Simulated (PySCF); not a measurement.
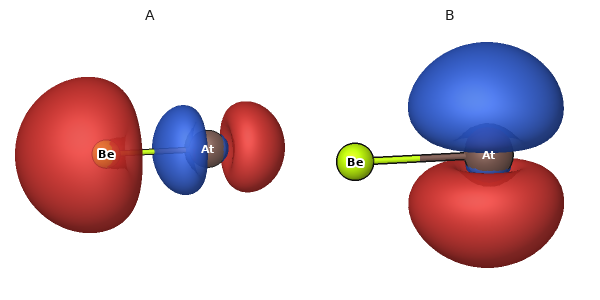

Figure 1: BeAt (charge −1). Two frontier orbitals, each drawn at the value that holds 80 % of its norm (red and blue are the two phases), in no order; of a degenerate pair one member is drawn.

Core potentials replace the inner electrons of At.

Theory: PBE0/def2-SVPD, non-relativistic Hamiltonian with scalar-relativistic core potentials where named, at a bond length of 2.682 Å in PySCF.

> Label each orbital by symmetry, say whether it is occupied, and order them by energy.

Orbital B: π, occupied, −2.44 eV; almost wholly on At.
Orbital A: σ, occupied, −0.25 eV; mainly on Be (85 %).
